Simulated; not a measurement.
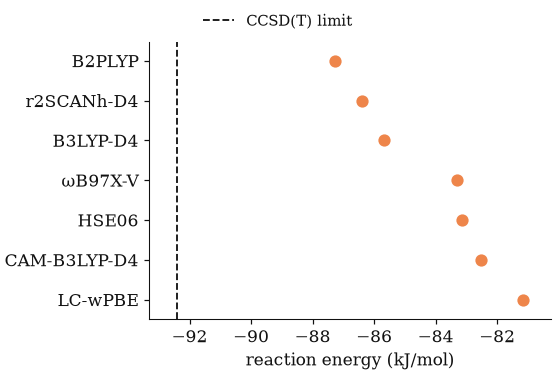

Electronic reaction energy of BSiH₄SF (FB[SiH2]S) + H₂Te ([TeH2]) → SiH₄TeS (S[SiH2][TeH]) + BH₂F (BF) (SMILES in brackets) at several levels (functionals in def2-TZVPP unless a basis is named), isolated molecules at PBE0-D4 triple-zeta geometries, minima by their frequencies, no zero-point or thermal terms. The line is frozen-core CCSD(T) at the basis limit (MP2 extrapolated from triple and quadruple zeta, plus CCSD(T) less MP2 in a smaller set). B2PLYP holds a correlation term that converges slowly with the basis, so part of the distance to the limit is basis error. No dispersion term is added to B2PLYP, HSE06 and LC-wPBE. Core potentials past Kr. The limit lies 8.2 kJ/mol from CCSD(T)/def2-TZVPP, so the line itself is uncertain by a part of that.

Question: What range do the values span, the line included?

Answer: From −92.4 kJ/mol (CCSD(T) limit) to −81.1 kJ/mol (LC-wPBE).

Question: Give the values.

Answer:
```
        level  kJ/mol  less CCSD(T) limit
       B2PLYP   −87.3                 5.1
   r2SCANh-D4   −86.4                 6.0
     B3LYP-D4   −85.7                 6.7
      ωB97X-V   −83.3                 9.1
        HSE06   −83.1                 9.3
 CAM-B3LYP-D4   −82.5                 9.9
      LC-wPBE   −81.1                11.3
CCSD(T) limit   −92.4                 0.0
```

Known limits of this run: outer-core shells are correlated without core-valence functions, which makes the correlated values less sure; spin-orbit coupling is left out, and with Te it can shift these values; one conformer of each flexible molecule.
